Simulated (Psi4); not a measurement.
# Single-point calculation of GeBrCl$_{3}$

GeBrCl$_{3}$, SMILES [Cl][Ge]([Cl])([Cl])[Br], computed with MP2/def2-QZVPP, RHF (Psi4 1.11).

The geometry was optimised with PBE0/def2-TZVP.

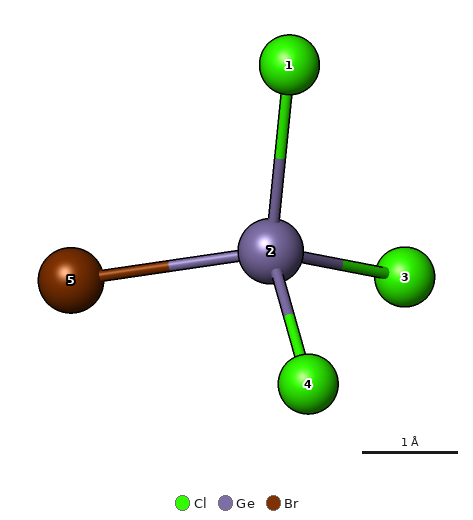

**Figure 1.** The structure (ball-and-stick view, seen at a tilt; atoms are numbered from 1 in the order of the input). Sticks mark near contacts.

The input (calc.py)
```python
import psi4

psi4.set_memory('3300 MB')
psi4.set_num_threads(2)
psi4.core.set_output_file('run.log', False)

m = psi4.geometry("""
Cl
Ge 1 2.119075
Cl 2 2.118809 1 109.01349
Cl 2 2.118904 3 109.04061 1 -118.99918
Br 2 2.269767 3 109.88989 1 120.52338
symmetry c1
""")

psi4.set_options({
    'basis': 'def2-QZVPP',
    'scf_type': 'df',
    'num_frozen_docc': 33,
})

e_tot, wfn = psi4.energy("mp2", molecule=m, return_wfn=True)
print(f'mp2 energy: {e_tot:.10f} Eh')
```

Launched with:
```bash
python calc.py
```

The program's output
```
=> Loading Basis Set <=

    Name: DEF2-QZVPP
    Role: ORBITAL
    Keyword: BASIS

         ---------------------------------------------------------
                                   SCF
                              RHF Reference
                        2 Threads,   3147 MiB Core
         ---------------------------------------------------------

  ==> Geometry <==

    Molecular point group: c1
    Full point group: C1

    Geometry (in Angstrom), charge = 0, multiplicity = 1:

       Center              X                  Y                   Z               Mass
    ------------   -----------------  -----------------  -----------------  -----------------
         CL           0.325275483333    -0.191483682468    -2.256004830589    34.968852682000
         GE           0.325275483333    -0.191483682468    -0.136929830589    73.921177761000
         CL           0.325275483333    -2.194694480745     0.553358570115    34.968852682000
         CL           2.077129598869     0.778424075535     0.555919547027    34.968852682000
         BR          -1.513318834589     0.891757445876     0.636375947392    78.918337600000

  Running in c1 symmetry.

  Rotational constants: A =      0.04048  B =      0.02686  C =      0.02685 [cm^-1]
  Rotational constants: A =   1213.44132  B =    805.15720  C =    804.85597 [MHz]
  Nuclear repulsion = 1064.477250913536409

  Charge       = 0
  Multiplicity = 1
  Electrons    = 118
  Nalpha       = 59
  Nbeta        = 59

  ==> Algorithm <==

  SCF Algorithm Type is DF.
  DIIS enabled.
  MOM disabled.
  Fractional occupation disabled.
  Guess Type is SAD.
  Energy threshold   = 1.00e-08
  Density threshold  = 1.00e-08
  Integral threshold = 1.00e-12

  ==> Primary Basis <==

  Basis Set: DEF2-QZVPP
    Blend: DEF2-QZVPP
    Number of shells: 120
    Number of basis functions: 388
    Number of Cartesian functions: 480
    Spherical Harmonics?: true
    Max angular momentum: 4

   => Loading Basis Set <=

    Name: (DEF2-QZVPP AUX)
    Role: JKFIT
    Keyword: DF_BASIS_SCF

  ==> Integral Setup <==

  DFHelper Memory: AOs need 0.952 GiB; user supplied 2.305 GiB.
  SCF_SUBTYPE=INCORE selected. In-core MEM_DF algorithm will be used.
  Using in-core AOs.

  ==> MemDFJK: Density-Fitted J/K Matrices <==

    J tasked:                   Yes
    K tasked:                   Yes
    wK tasked:                   No
    Memory [MiB]:              2360
    Algorithm:                 Core
    Schwarz Cutoff:           1E-12
    Mask sparsity (%):      11.7773
    Fitting Condition:        1E-10

   => Auxiliary Basis Set <=

  Basis Set: (DEF2-QZVPP AUX)
    Blend: DEF2-UNIVERSAL-JKFIT
    Number of shells: 234
    Number of basis functions: 916
    Number of Cartesian functions: 1207
    Spherical Harmonics?: true
    Max angular momentum: 5

  Minimum eigenvalue in the overlap matrix is 1.8220294667E-04.
  Reciprocal condition number of the overlap matrix is 2.8565215679E-05.
    Using symmetric orthogonalization.

  ==> Pre-Iterations <==

  SCF Guess: Superposition of Atomic Densities via on-the-fly atomic UHF (no occupation information).

   -------------------------
    Irrep   Nso     Nmo
   -------------------------
     A        388     388
   -------------------------
    Total     388     388
   -------------------------

  ==> Iterations <==

                           Total Energy        Delta E     RMS |[F,P]|

   @DF-RHF iter SAD: -6020.96315344431150   -6.02096e+03   0.00000e+00
   @DF-RHF iter   1: -6025.30170909070512   -4.33856e+00   8.83797e-03 DIIS/ADIIS
   @DF-RHF iter   2: -6025.77344031766279   -4.71731e-01   7.51219e-03 DIIS/ADIIS
   @DF-RHF iter   3: -6026.63049744443833   -8.57057e-01   4.88113e-04 DIIS/ADIIS
   @DF-RHF iter   4: -6026.63531894353036   -4.82150e-03   1.65355e-04 DIIS/ADIIS
   @DF-RHF iter   5: -6026.63611476059395   -7.95817e-04   2.51753e-05 DIIS
   @DF-RHF iter   6: -6026.63616603120317   -5.12706e-05   5.78824e-06 DIIS
   @DF-RHF iter   7: -6026.63617002135652   -3.99015e-06   2.56099e-06 DIIS
   @DF-RHF iter   8: -6026.63617068039548   -6.59039e-07   5.96244e-07 DIIS
   @DF-RHF iter   9: -6026.63617075311049   -7.27150e-08   1.30094e-07 DIIS
   @DF-RHF iter  10: -6026.63617075738421   -4.27372e-09   4.03303e-08 DIIS
   @DF-RHF iter  11: -6026.63617075765433   -2.70120e-10   1.07034e-08 DIIS
   @DF-RHF iter  12: -6026.63617075768434   -3.00133e-11   3.02459e-09 DIIS
  Energy and wave function converged.

  ==> Post-Iterations <==

    Orbital Energies [Eh]
    ---------------------

    Doubly Occupied:

       1A   -490.051973     2A   -405.370157     3A   -104.862476
       4A   -104.862474     5A   -104.862434     6A    -65.192570
       7A    -58.547710     8A    -58.546765     9A    -58.546765
      10A    -52.270317    11A    -46.358641    12A    -46.358546
      13A    -46.358545    14A    -10.588514    15A    -10.588508
      16A    -10.588475    17A     -9.865311    18A     -8.055306
      19A     -8.055304    20A     -8.055269    21A     -8.053911
      22A     -8.053911    23A     -8.053910    24A     -8.053910
      25A     -8.053875    26A     -8.053875    27A     -7.475729
      28A     -7.470831    29A     -7.470830    30A     -7.315421
      31A     -5.291382    32A     -5.291253    33A     -5.291250
      34A     -3.218764    35A     -3.216158    36A     -3.216157
      37A     -3.209848    38A     -3.209848    39A     -1.769284
      40A     -1.769278    41A     -1.768484    42A     -1.765054
      43A     -1.765049    44A     -1.152515    45A     -1.109615
      46A     -1.109577    47A     -1.039778    48A     -0.719727
      49A     -0.578174    50A     -0.578126    51A     -0.565738
      52A     -0.509089    53A     -0.509049    54A     -0.489135
      55A     -0.489096    56A     -0.480158    57A     -0.478596
      58A     -0.450076    59A     -0.450062

    Virtual:

      60A      0.050601    61A      0.124410    62A      0.126331
      63A      0.126411    64A      0.138042    65A      0.185352
      66A      0.187871    67A      0.187897    68A      0.244336
      69A      0.252135    70A      0.252174    71A      0.262481
      72A      0.262494    73A      0.288130    74A      0.310554
      75A      0.310584    76A      0.322607    77A      0.322646
      78A      0.328985    79A      0.336274    80A      0.338513
      81A      0.338585    82A      0.376317    83A      0.377107
      84A      0.377124    85A      0.475839    86A      0.475907
      87A      0.485326    88A      0.508637    89A      0.508741
      90A      0.546459    91A      0.580233    92A      0.580354
      93A      0.595033    94A      0.595164    95A      0.608015
      96A      0.622915    97A      0.648181    98A      0.648391
      99A      0.654456   100A      0.729177   101A      0.729282
     102A      0.738774   103A      0.744957   104A      0.745059
     105A      0.746319   106A      0.757998   107A      0.864210
     108A      0.878799   109A      0.878928   110A      1.011372
     111A      1.027571   112A      1.027737   113A      1.050309
     114A      1.050412   115A      1.063171   116A      1.101737
     117A      1.101787   118A      1.110181   119A      1.164603
     120A      1.195890   121A      1.195987   122A      1.221066
     123A      1.244555   124A      1.244585   125A      1.283567
     126A      1.293779   127A      1.293900   128A      1.321876
     129A      1.322314   130A      1.330271   131A      1.330361
     132A      1.343540   133A      1.345127   134A      1.345269
     135A      1.391149   136A      1.391165   137A      1.400014
     138A      1.400035   139A      1.425186   140A      1.431884
     141A      1.431939   142A      1.439613   143A      1.440906
     144A      1.451424   145A      1.451448   146A      1.468906
     147A      1.468911   148A      1.501090   149A      1.528911
     150A      1.528984   151A      1.535261   152A      1.556455
     153A      1.556611   154A      1.557723   155A      1.570368
     156A      1.628221   157A      1.628290   158A      1.640183
     159A      1.651113   160A      1.651374   161A      1.716613
     162A      1.716761   163A      1.755923   164A      1.756850
     165A      1.764116   166A      1.764194   167A      1.826941
     168A      1.832855   169A      1.832903   170A      1.913297
     171A      1.913333   172A      1.926449   173A      1.995765
     174A      2.015596   175A      2.016075   176A      2.025916
     177A      2.091458   178A      2.106297   179A      2.106405
     180A      2.216432   181A      2.245410   182A      2.245563
     183A      2.270422   184A      2.303237   185A      2.303316
     186A      2.344738   187A      2.366298   188A      2.366734
     189A      2.419134   190A      2.498490   191A      2.498668
     192A      2.555589   193A      2.555820   194A      2.563492
     195A      2.682659   196A      2.682850   197A      2.744651
     198A      2.744861   199A      2.784216   200A      2.837388
     201A      2.853216   202A      2.882215   203A      2.882243
     204A      2.980334   205A      2.988894   206A      2.988898
     207A      2.995540   208A      3.044083   209A      3.052574
     210A      3.052665   211A      3.076083   212A      3.086739
     213A      3.111114   214A      3.111159   215A      3.240885
     216A      3.300031   217A      3.300128   218A      3.495340
     219A      3.495423   220A      3.596740   221A      3.608445
     222A      3.608519   223A      3.611595   224A      3.611700
     225A      3.612213   226A      3.641268   227A      3.731194
     228A      3.731257   229A      3.749425   230A      3.753277
     231A      3.753310   232A      3.783898   233A      3.783936
     234A      3.793100   235A      3.881766   236A      3.899852
     237A      3.899948   238A      3.923071   239A      3.936613
     240A      3.936619   241A      3.936984   242A      3.936989
     243A      3.937222   244A      3.938315   245A      3.948182
     246A      3.948308   247A      3.966001   248A      3.966103
     249A      3.995905   250A      3.997466   251A      4.027218
     252A      4.041942   253A      4.042083   254A      4.113848
     255A      4.114051   256A      4.162061   257A      4.188992
     258A      4.189074   259A      4.247354   260A      4.247504
     261A      4.259929   262A      4.260054   263A      4.262207
     264A      4.272896   265A      4.307470   266A      4.311047
     267A      4.311107   268A      4.318463   269A      4.326657
     270A      4.326701   271A      4.360360   272A      4.360513
     273A      4.382756   274A      4.389693   275A      4.389785
     276A      4.401247   277A      4.401326   278A      4.417268
     279A      4.451777   280A      4.451988   281A      4.453898
     282A      4.459265   283A      4.464261   284A      4.536141
     285A      4.536502   286A      4.572817   287A      4.612526
     288A      4.612750   289A      4.673167   290A      4.673298
     291A      4.831406   292A      4.909906   293A      4.966080
     294A      4.966155   295A      5.007695   296A      5.101006
     297A      5.101147   298A      5.245881   299A      5.306084
     300A      5.306331   301A      5.492839   302A      5.492856
     303A      5.682271   304A      5.682393   305A      5.900930
     306A      5.933253   307A      7.529475   308A      7.529608
     309A      7.535352   310A      7.570663   311A      7.570747
     312A      7.593051   313A      7.864714   314A      8.349272
     315A      8.489411   316A      8.489550   317A      8.712678
     318A      9.132075   319A      9.132243   320A      9.203891
     321A      9.986181   322A      9.986195   323A     10.027007
     324A     10.027037   325A     10.090076   326A     10.090119
     327A     10.113021   328A     11.281859   329A     11.282964
     330A     11.283060   331A     11.295886   332A     11.295942
     333A     11.297379   334A     11.398098   335A     11.398592
     336A     11.398714   337A     11.420604   338A     11.420650
     339A     11.435326   340A     11.608428   341A     11.608619
     342A     11.647942   343A     14.484862   344A     14.484962
     345A     14.822468   346A     19.713883   347A     25.524170
     348A     25.524197   349A     25.534011   350A     25.542864
     351A     25.559202   352A     25.559296   353A     25.730534
     354A     29.703832   355A     29.703878   356A     29.785464
     357A     30.133685   358A     35.546842   359A     35.546900
     360A     35.566878   361A     35.566891   362A     35.599267
     363A     35.599288   364A     35.608196   365A     43.258014
     366A     43.260970   367A     43.260975   368A     43.265337
     369A     43.273469   370A     43.273507   371A     43.314946
     372A     43.314983   373A     43.320645   374A     64.259570
     375A     96.637131   376A    100.127409   377A    100.127445
     378A    100.194595   379A    202.763459   380A    203.067382
     381A    203.068364   382A    213.519084   383A    325.160768
     384A    530.314684   385A    530.314747   386A    530.419539
     387A   1271.903751   388A   1828.093568

    Final Occupation by Irrep:
              A
    DOCC [    59 ]
    NA   [    59 ]
    NB   [    59 ]

  @DF-RHF Final Energy: -6026.63617075768434

   => Energetics <=

    Nuclear Repulsion Energy =           1064.4772509135364089
    One-Electron Energy =              -10507.1616740731533355
    Two-Electron Energy =                3416.0482524019334960
    Total Energy =                      -6026.6361707576834306

Computation Completed

Properties will be evaluated at   0.000000,   0.000000,   0.000000 [a0]

Properties computed using the SCF density matrix

 Multipole Moments:

 ------------------------------------------------------------------------------------
     Multipole            Electronic (a.u.)      Nuclear  (a.u.)        Total (a.u.)
 ------------------------------------------------------------------------------------

 L = 1.  Multiply by 2.5417464519 to convert [e a0] to [Debye]
 Dipole X            :         -7.3005179            7.2059525           -0.0945653
 Dipole Y            :          4.3039465           -4.2477013            0.0562452
 Dipole Z            :          3.0687727           -3.0291375            0.0396352
 Magnitude           :                                                    0.1169490

 ------------------------------------------------------------------------------------

	total time  =         33 seconds =       0.55 minutes

  //>>>>>>>>>>>>>>>>>>>>>>>>>>>>>>>>>>>//
  //               DFMP2               //
  //<<<<<<<<<<<<<<<<<<<<<<<<<<<<<<<<<<<//

   => Loading Basis Set <=

    Name: (DEF2-QZVPP AUX)
    Role: RIFIT
    Keyword: DF_BASIS_MP2

	 --------------------------------------------------------
	                          DF-MP2
	      2nd-Order Density-Fitted Moller-Plesset Theory
	              RMP2 Wavefunction,   2 Threads

	 --------------------------------------------------------

   => Auxiliary Basis Set <=

  Basis Set: (DEF2-QZVPP AUX)
    Blend: DEF2-QZVPP-RI
    Number of shells: 239
    Number of basis functions: 1097
    Number of Cartesian functions: 1552
    Spherical Harmonics?: true
    Max angular momentum: 6

	 --------------------------------------------------------
	                 NBF =   388, NAUX =  1097
	 --------------------------------------------------------
	   CLASS    FOCC     OCC    AOCC    AVIR     VIR    FVIR
	   PAIRS      33      59      26     329     329       0
	 --------------------------------------------------------

	-----------------------------------------------------------
	 ==================> DF-MP2 Energies <====================
	-----------------------------------------------------------
	 Reference Energy          =   -6026.6361707576843401 [Eh]
	 Singles Energy            =      -0.0000000000000000 [Eh]
	 Same-Spin Energy          =      -0.5368086775732439 [Eh]
	 Opposite-Spin Energy      =      -1.1793341777771373 [Eh]
	 Correlation Energy        =      -1.7161428553503812 [Eh]
	 Total Energy              =   -6028.3523136130343119 [Eh]
	-----------------------------------------------------------
	 ================> DF-SCS-MP2 Energies <==================
	-----------------------------------------------------------
	 SCS Same-Spin Scale       =       0.3333333333333333 [-]
	 SCS Opposite-Spin Scale   =       1.2000000000000000 [-]
	 SCS Same-Spin Energy      =      -0.1789362258577480 [Eh]
	 SCS Opposite-Spin Energy  =      -1.4152010133325648 [Eh]
	 SCS Correlation Energy    =      -1.5941372391903128 [Eh]
	 SCS Total Energy          =   -6028.2303079968742168 [Eh]
	-----------------------------------------------------------

	total time  =         12 seconds =       0.20 minutes
```

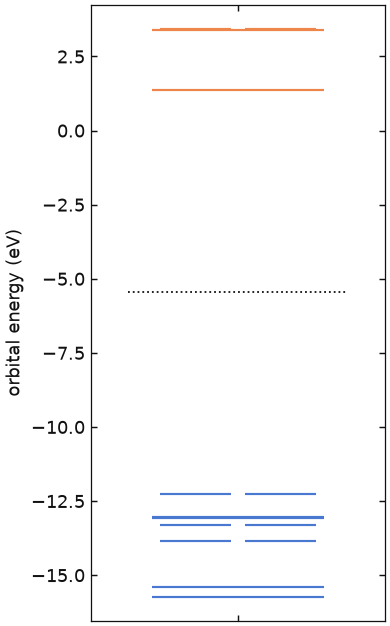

**Figure 2.** Orbital energies near the frontier (SCF reference); the dotted line parts filled from empty levels, and levels within 0.02 eV of each other stand side by side. Highest filled −12.25 eV, lowest empty 1.38 eV, 13.63 eV apart.

Summary

| quantity | value |
| --- | --- |
| outcome | converged |
| total energy | −6028.352314 hartree |
| SCF energy | −6026.636171 hartree |
| MP2 energy | −6028.352314 hartree |
| correlation energy | −1.716143 hartree |
| basis functions | 388 |
| HOMO of the SCF reference | −12.25 eV |
| LUMO of the SCF reference | 1.38 eV |
| hardware | 2 threads of Intel Xeon @ 2.50GHz (Skylake/Cascade Lake), 189 GiB of memory available, shared host |
| wall time | 47 s (CPU time 84 s) |
| peak memory | 1.7 GiB |
